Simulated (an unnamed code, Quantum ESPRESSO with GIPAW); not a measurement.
# ¹⁷O NMR of Li₂B₂Si₇O₁₈ glass, atom by atom

Borosilicate glass of composition Li₂B₂Si₇O₁₈, as a cell of 29 atoms that classical molecular dynamics quenched from the melt and PBE relaxed. Each point is one O atom, with its shielding from a GIPAW calculation (PBE, Quantum ESPRESSO), turned into a shift against liquid water by a line through measured crystals, and its coupling from the field gradient by the unnamed code.

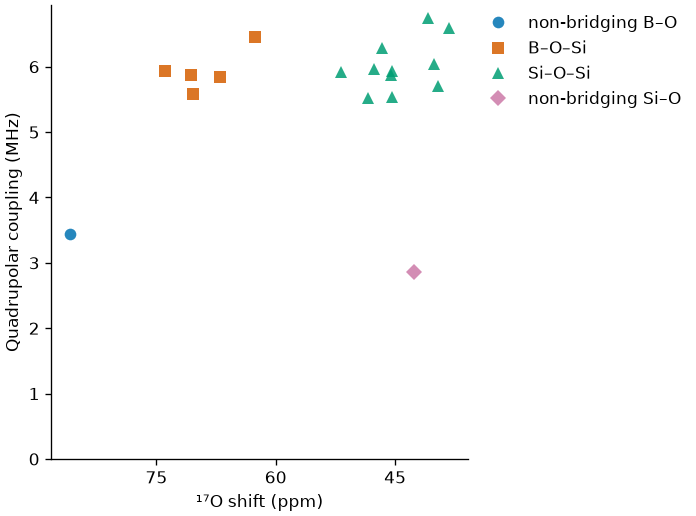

Oxygens in B–O–Si bridges average 68.9 ppm and oxygens in Si–O–Si bridges 44.5 ppm. The two don't overlap on this axis. Computed so, ¹⁷O couplings come out about 10 to 20 % above those measured in silica. Real glasses cool far more slowly; the model shows how kinds of atom differ, and its counts of them shouldn't be taken over.

Measured cost of this study's runs, whether or not they are used above (PBE, Li2Si7B2O18, 29 atoms, k-mesh 2×2×2), on shared hosts:

| program | run | cutoff | hardware | wall time |
| --- | --- | --- | --- | --- |
| unnamed code | cell relaxation | 420 eV | 4 threads of Arm Neoverse V1 | 3.5 min |
| unnamed code | SCF and fields at the nuclei | 420 eV | 4 threads of Arm Neoverse V1 | 11 s |

Each time is that of one step. Some steps read the files of earlier runs, which need not all be listed here.

[This study's Quantum ESPRESSO runs used a patched development version (8.0dev).]
